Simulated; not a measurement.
# Single-point calculation, with input and output: Ta

Ta (1 atom in the cell), computed with DFT, r2SCAN, plane waves, PAW, spin-orbit coupling.

Figures and captions count atoms from 1; the log counts them from 0 in places.

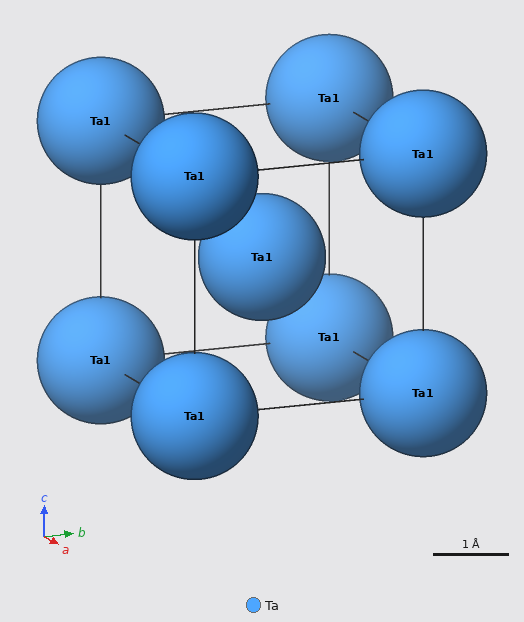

**Figure 1.** The structure as given in the input (spheres-only view of the cell 2 times as large as that of the calculation, set on its symmetry axes, seen slightly off an axis; atoms are numbered from 1 in the order of the input). An atom can appear more than once, as a periodic image.

### Summary

- outcome: converged
- space group (tolerance 0.01 Å): Im-3m (229)
- electrons treated: 13
- free energy: −9920.4315 eV
- Fermi energy: 18.249 eV
- net moment of the cell: 0.00 μB
- integrated absolute moment: 0.00 μB
- pressure: 0.04 GPa
- largest force (length of the vector): under 0.001 eV/Å
- hardware: 4 threads of Arm Neoverse V2, 24 GiB of memory available, shared host
- wall time: 47 s (CPU time 3.1 min)
- peak memory: 1.1 GiB

Settings chosen away from the usual ones: scf.n_extra_bands = 4, crystal.symmetry = {"detect": false}.

### The input
```yaml
crystal:
  lattice:
    - [-1.6549986157, 1.6549986157, 1.6549986157]
    - [1.6549986157, -1.6549986157, 1.6549986157]
    - [1.6549986157, 1.6549986157, -1.6549986157]
  atoms:
    - { symbol: Ta, position: [0.0, 0.0, 0.0] }
  symmetry: { detect: false }
basis:
  ecutwfc: 500
  ecutrho_ratio: 4
kpoints:
  mp_grid: { grid: [10, 10, 10] }
hamiltonian:
  xc: r2scan
scf:
  occupations: { method: gaussian, width: 0.05 }
  n_extra_bands: 4
output:
  forces: true
  stress: true
  write_density: true
  write_potential: true
  elf: true
  volumetric_format: npy
magnetization:
  noncollinear: true
  spin_orbit: true
```

Launch command:
```bash
dft run input.yaml --threads 4 --pin off --max-ram 9216MiB --backend cpu --events-out ev --progress --plain --runs-dir out
```

### What the program printed
```
scf.n_extra_bands = 4 over 13 filled bands (N_el = 13.0): the run solves 17 bands
Engine: dft, aarch64-unknown-linux-gnu
Pseudopotentials: kind: paw_fr
Pseudopotential: Ta, paw_fr, valence charge 13, recommended cutoff 500 eV (meta_gga), Ta.paw#standard-fr
Functional definition: r2SCAN
  parameter k0 = 0.174
  parameter k1 = 0.065
  parameter a1 = 4.9479
  exchange = r2scan_x(k0 = k0, k1 = k1, a1 = a1)
  correlation = r2scan_c
non-collinear run that drives no moment, with spin-orbit: no starting moment large enough to seed its density (crystal.atoms[].spin), no starting occupations that ask for one, no magnetisation constraint and no magnetic field, so the semilocal B_xc is pinned to zero
Crystal: 1 atoms, lattice volume = 18.132 Å³
Basis set: ecut = 500 eV, 459 PW (Γ), exchange–correlation on 96×96×96 points (64 copies of the dense FFT grid, shifted against one another)
Bands: 17, of which v1, the nominal top of the filled ones, is band 13 counted from 1 (12 counted from 0)
Symmetry: 1 space group operations
k-points: 1000
Projection manifold: j_resolved (fully-relativistic pseudo-atomic orbitals)
Non-local potential: Ta, projectors of the file, l = 0: 3, l = 1: 4, l = 2: 4, l = 3: 2
PAW form: soft (Blöchl's): semilocal exchange-correlation on the pseudo side does not see the compensation charge
PAW frozen core: Ta, regenerated for the run's functional (the file was generated under x = pbe(κ = 0.804, μ = 0.2195149727645171), c = pbe(β = 0.06672455060314922))
PAW one-centre angular grid: Ta, 590 points (default); XC on 160 Gauss nodes
Initial density: superposition of atomic densities (chi_scale 0.1, normalization cell)
Initial wavefunctions: pseudopotential atomic-orbital guess
Functional: x = r2scan, c = r2scan; τ floored in thin density (d = 2e-4 eV/Å³)
iter 1 solved again at ethr=2.18e-3 eV; its pass at ethr=3.10e-3 eV (dr2=2.83e-1 eV) is discarded
SCF iter   1: F=—  HF=-9920.407285 eV  |F-HF|=—  |Δ(HF+E_count)|=         —  Δρ=4.10e-2  dr2=2.84e-1  dr2_τ=2.88e-3  dr2_m=1.28e-11 (ungated)  ethr=2.18e-3  |M|=2.55e-7 ∫|m|=7.94e-6 μB  |m|>n=0.0e0 m-floor=0.0e0 τ_xc=0.0e0  β_m=0.30  ⟨swp⟩=1.0  Hψ=123676  notcnv=0
preconditioner: auto → none  [metal: Δε(μ)=0.054 eV  Ē_g=5.547 eV  σ=0.050 eV  W_gap=0.47  n_scr=0 (ndim 8)  ℏωp=19.5 eV  f_vac=0.000  D(μ)=0.73/eV (n_scr^D=12)]
SCF iter   2: F=—  HF=-9920.422205 eV  |F-HF|=—  |Δ(HF+E_count)|=   1.49e-2  Δρ=2.70e-2  dr2=1.00e-1  dr2_τ=2.05e-3  dr2_m=2.68e-11 (ungated)  ethr=2.18e-3  |M|=6.59e-7 ∫|m|=1.05e-5 μB  |m|>n=0.0e0 m-floor=0.0e0 τ_xc=0.0e0  β_m=0.53  ⟨swp⟩=3.0  Hψ=31828  notcnv=0
SCF iter   3: F=—  HF=-9920.429697 eV  |F-HF|=—  |Δ(HF+E_count)|=   7.49e-3  Δρ=5.15e-3  dr2=1.64e-3  dr2_τ=1.19e-4  dr2_m=1.53e-11 (ungated)  ethr=7.71e-4  |M|=4.64e-7 ∫|m|=8.42e-6 μB  |m|>n=0.0e0 m-floor=0.0e0 τ_xc=0.0e0  β_m=0.66  ⟨swp⟩=2.2  Hψ=31052  notcnv=0
SCF iter   4: F=—  HF=-9920.431416 eV  |F-HF|=—  |Δ(HF+E_count)|=   1.72e-3  Δρ=9.18e-4  dr2=5.62e-5  dr2_τ=3.43e-6  dr2_m=1.28e-11 (ungated)  ethr=1.26e-5  |M|=9.96e-8 ∫|m|=7.95e-7 μB  |m|>n=0.0e0 m-floor=0.0e0 τ_xc=0.0e0  β_m=0.69  ⟨swp⟩=2.4  Hψ=25914  notcnv=0
SCF iter   5: F=—  HF=-9920.431503 eV  |F-HF|=—  |Δ(HF+E_count)|=   8.78e-5  Δρ=1.34e-4  dr2=8.91e-7  dr2_τ=1.03e-7  dr2_m=7.14e-13 (ungated)  ethr=4.32e-7  |M|=1.55e-7 ∫|m|=3.32e-7 μB  |m|>n=0.0e0 m-floor=0.0e0 τ_xc=0.0e0  β_m=0.84  ⟨swp⟩=2.0  Hψ=27183  notcnv=0
SCF iter   6: F=-9920.431505 eV  HF=-9920.431505 eV  |F-HF|=1.87e-8  |Δ(HF+E_count)|=   2.05e-6  Δρ=2.24e-5  dr2=2.78e-8  dr2_τ=2.09e-8  dr2_m=6.37e-14 (ungated)  ethr=7.69e-10  |M|=2.47e-12 ∫|m|=3.37e-12 μB  |m|>n=0.0e0 m-floor=0.0e0 τ_xc=0.0e0  ⟨swp⟩=11.3  Hψ=144481  notcnv=0
SCF 1 converged in 6 iterations: F = -9920.431505 eV  dr2 = 2.78e-8
  greatest PAW one-centre occupation: 0.998 electrons in one spin orbital (limit 2), on the Ta atom at site 0 (counted from 0), in its partial waves of l = 0
SCF converged after 6 iterations
Magnetization: |M| = 0.0000 μB,  M = (+0.0000, -0.0000, -0.0000) μB
Absolute magnetization: 0.0000 μB (∫|m|, with the PAW one-centre terms)
  site 0: m = (+0.0000, -0.0000, -0.0000) μB, |m| = 0.0000 μB  (R = 1.18 Å)
Free energy (F): -9920.431505 eV
Harris-Foulkes:  -9920.431505 eV  (|F-HF|=1.87e-8)
Internal energy: -9920.430474 eV  (E = F + TS)
E sigma→0 (E₀):  -9920.430990 eV
Entropy (-TS):   -0.001031 eV (-1.031 meV/atom)
Fermi energy:    18.248878 eV
--- Per-component energies (eV) ---
  E_band       = -121.150317
  E_kinetic    = 366.491483
  E_local      = -551.100867  (includes V_loc(G=0)·N_el)
  E_nonlocal   = 11.521104
  E_hartree    = 191.170366
  E_xc         = -204.013352
  E_vxc        = -221.630816  (∫ρ·V_xc dr)
  E_paw        = -8395.917895  (= ΣΔE_a)
  E_vpaw       = -119.933522  (= ΣTr[D̂ρ^β])
  E_aug_tail   = 0.000084  (compensation charges beyond the density's cutoff)
  E_vtau       = 11.163853  (kinetic-family band-sum trace: ∫τ·v_τ [+ j·A + Jᵃ·Aᵃ] dr)
  E_ewald      = -1337.798775
  E_core_change = -0.782623  (= ΣΔE_core)
  E_smearing   = -0.001031  (= −TS)
  E_closure    = -0.000000  (closes the sum)
  Σ components = -9920.431505   (vs F -9920.431505, Δ=0.00e0)
--- Forces (eV/Å), atoms counted from 1 ---
  atom   1  Ta     0.00000060     0.00000043    -0.00000024
  max |Σ_I F_I| component: 5.95e-7 eV/Å
--- Stress (GPa, compression-positive) ---
        0.037580      -0.000000      -0.000000
       -0.000000       0.037579      -0.000001
       -0.000000      -0.000001       0.037580
  P = ⅓ Tr σ = 0.0376 GPa (0.376 kbar)
--- Band table (eV; the first three rows and the last of 1000) ---
  k-point 0: bands = ["-50.4603", "-50.4603", "-22.2770", "-22.2770", "-13.3517", "-13.3517", "-13.3517", "-13.3517", "10.0814", "10.0814", "19.0275", "19.0275", "19.0275", "19.0275", "19.4629", "19.4629", "22.6909"]
  k-point 1: bands = ["-50.4486", "-50.4486", "-22.3104", "-22.3104", "-13.4634", "-13.4634", "-13.3731", "-13.3731", "10.5334", "10.5334", "18.8187", "18.8187", "19.0300", "19.0300", "19.7054", "19.7054", "22.2633"]
  k-point 2: bands = ["-50.4176", "-50.4176", "-22.3983", "-22.3983", "-13.7440", "-13.7440", "-13.4281", "-13.4281", "11.7298", "11.7298", "18.1866", "18.1866", "18.5277", "18.5277", "20.9360", "20.9360", "21.9217"]
  k-point 999: bands = ["-50.4013", "-50.4013", "-22.4458", "-22.4458", "-13.8837", "-13.8837", "-13.4642", "-13.4642", "12.4726", "12.4726", "17.7844", "17.7844", "17.8205", "17.8205", "22.2195", "22.2195", "22.3365"]
```

### File rho_z.tsv
```
# z_ang	rho[e/angstrom^3]	m_x[e/angstrom^3]	m_y[e/angstrom^3]	m_z[e/angstrom^3]	m_norm[e/angstrom^3]
# format = dft-planar-average/11
# lattice	-1.654998616	1.654998616	1.654998616
# lattice	1.654998616	-1.654998616	1.654998616
# lattice	1.654998616	1.654998616	-1.654998616
# sites	1
# site	73	0.000000000	0.000000000	0.000000000
0.000000	1.225055e0	3.897287e-9	-9.380175e-10	-1.307247e-8	3.671976e-8
0.119439	1.213311e0	5.358513e-9	-1.136892e-9	-1.286951e-8	3.720618e-8
0.238878	1.173647e0	9.047666e-9	-1.504471e-9	-1.346055e-8	3.988278e-8
0.358318	1.097528e0	1.268815e-8	-1.849950e-9	-1.433371e-8	4.243764e-8
0.477757	9.818625e-1	1.417322e-8	-2.171679e-9	-1.461805e-8	4.253373e-8
0.597196	8.355957e-1	1.282345e-8	-2.653815e-9	-1.357159e-8	3.958179e-8
0.716635	6.788456e-1	9.423996e-9	-3.502028e-9	-1.101288e-8	3.453932e-8
0.836075	5.346932e-1	5.356267e-9	-4.782984e-9	-7.396746e-9	2.880625e-8
0.955514	4.202858e-1	1.723719e-9	-6.385973e-9	-3.529936e-9	2.359245e-8
1.074953	3.426712e-1	-9.802136e-10	-8.100957e-9	-1.569347e-10	1.982545e-8
1.194392	2.984859e-1	-2.742125e-9	-9.716266e-9	2.322965e-9	1.801166e-8
1.313832	2.779163e-1	-3.736029e-9	-1.105997e-8	3.833388e-9	1.775039e-8
1.433271	2.721232e-1	-4.098476e-9	-1.198407e-8	4.403986e-9	1.791165e-8
1.552710	2.779163e-1	-3.883556e-9	-1.233335e-8	4.051759e-9	1.778259e-8
1.672149	2.984859e-1	-3.103636e-9	-1.195248e-8	2.795107e-9	1.747530e-8
1.791589	3.426712e-1	-1.708056e-9	-1.076669e-8	6.604756e-10	1.797074e-8
1.911028	4.202858e-1	4.349864e-10	-8.907539e-9	-2.275727e-9	2.052271e-8
2.030467	5.346932e-1	3.409457e-9	-6.770609e-9	-5.775342e-9	2.505076e-8
2.149906	6.788456e-1	6.981726e-9	-4.873367e-9	-9.390203e-9	3.063412e-8
2.269346	8.355957e-1	1.035354e-8	-3.545686e-9	-1.253478e-8	3.627760e-8
2.388785	9.818625e-1	1.226378e-8	-2.730263e-9	-1.464901e-8	4.070816e-8
2.508224	1.097528e0	1.169670e-8	-2.128731e-9	-1.543103e-8	4.247546e-8
2.627663	1.173647e0	8.855372e-9	-1.551274e-9	-1.502118e-8	4.120105e-8
2.747102	1.213311e0	5.479302e-9	-1.087789e-9	-1.398393e-8	3.848544e-8
```

### File v_z.tsv
```
# z_ang	v_es[eV]	v_tot[eV]	b_x[eV]	b_y[eV]	b_z[eV]
# format = dft-planar-average/11
# xc	r2scan
# density_cutoff_ev	2000
# datasets	Ta=:simpson_from_first_knot:soft:shift=0
# lattice	-1.654998616	1.654998616	1.654998616
# lattice	1.654998616	-1.654998616	1.654998616
# lattice	1.654998616	1.654998616	-1.654998616
# sites	1
# site	73	0.000000000	0.000000000	0.000000000
0.000000	-9.618893e-1	-1.730391e1	0.000000e0	0.000000e0	0.000000e0
0.119439	-5.817009e-1	-1.686666e1	0.000000e0	0.000000e0	0.000000e0
0.238878	5.169482e-1	-1.557298e1	0.000000e0	0.000000e0	0.000000e0
0.358318	2.214036e0	-1.353837e1	0.000000e0	0.000000e0	0.000000e0
0.477757	4.330100e0	-1.093528e1	0.000000e0	0.000000e0	0.000000e0
0.597196	6.657475e0	-7.926954e0	0.000000e0	0.000000e0	0.000000e0
0.716635	9.000116e0	-4.780885e0	0.000000e0	0.000000e0	0.000000e0
0.836075	1.120639e1	-1.793512e0	0.000000e0	0.000000e0	0.000000e0
0.955514	1.317787e1	8.623403e-1	0.000000e0	0.000000e0	0.000000e0
1.074953	1.484455e1	3.032065e0	0.000000e0	0.000000e0	0.000000e0
1.194392	1.612733e1	4.596350e0	0.000000e0	0.000000e0	0.000000e0
1.313832	1.693252e1	5.556394e0	0.000000e0	0.000000e0	0.000000e0
1.433271	1.720336e1	5.890422e0	0.000000e0	0.000000e0	0.000000e0
1.552710	1.693252e1	5.556394e0	0.000000e0	0.000000e0	0.000000e0
1.672149	1.612733e1	4.596350e0	0.000000e0	0.000000e0	0.000000e0
1.791589	1.484455e1	3.032065e0	0.000000e0	0.000000e0	0.000000e0
1.911028	1.317787e1	8.623399e-1	0.000000e0	0.000000e0	0.000000e0
2.030467	1.120639e1	-1.793512e0	0.000000e0	0.000000e0	0.000000e0
2.149906	9.000115e0	-4.780886e0	0.000000e0	0.000000e0	0.000000e0
2.269346	6.657475e0	-7.926954e0	0.000000e0	0.000000e0	0.000000e0
2.388785	4.330100e0	-1.093528e1	0.000000e0	0.000000e0	0.000000e0
2.508224	2.214035e0	-1.353837e1	0.000000e0	0.000000e0	0.000000e0
2.627663	5.169480e-1	-1.557298e1	0.000000e0	0.000000e0	0.000000e0
2.747102	-5.817010e-1	-1.686666e1	0.000000e0	0.000000e0	0.000000e0
```

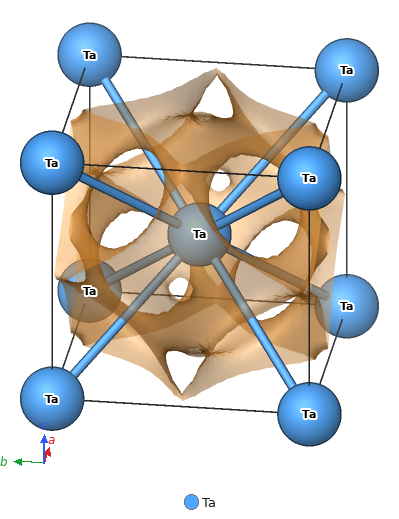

**Figure 2.** Isosurface of the ELF at 0.45 (orange), seen at an oblique angle. Only the valence region is drawn (cores and ρ < 0.01 e/Å³ removed). Sticks mark near contacts. The outline is the cell set on symmetry axes. Profiles from the grid: Ta–Ta (2.87 Å): the ELF is about 0.30 at the midpoint; no localised pair between them. The fields are those of the smooth PAW valence density.

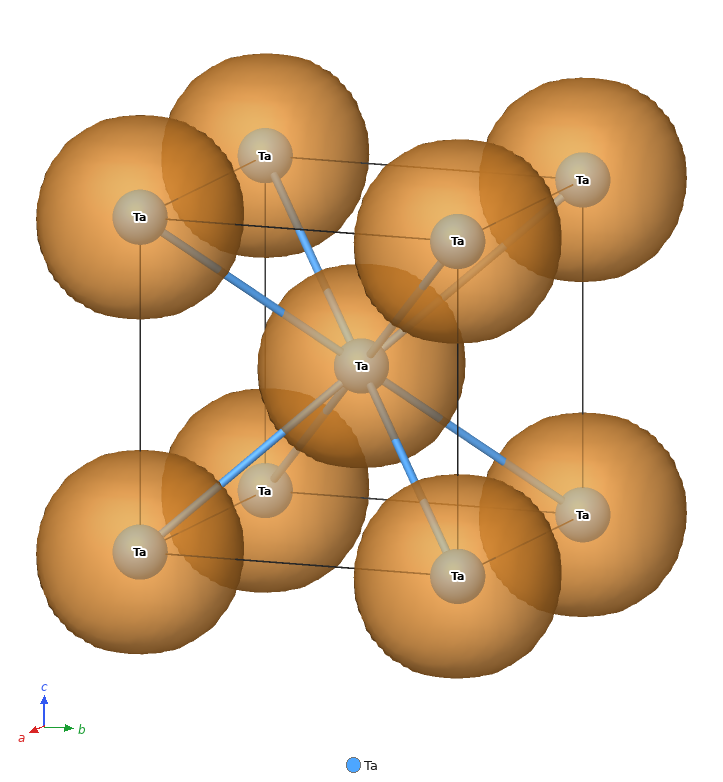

**Figure 3.** Isosurface of the valence electron density at 0.6 e/Å³ (orange), seen slightly off an axis. Sticks mark near contacts. The outline is the cell set on symmetry axes. At this value the density breaks into separate islands; it holds about 70 % of the electrons treated as valence (semicore included). It is pinched off along the Ta–Ta (2.87 Å) contacts. On the grid the lowest density along these lines, outside the cores, is 0.3 e/Å³ (Ta–Ta, 2.87 Å).
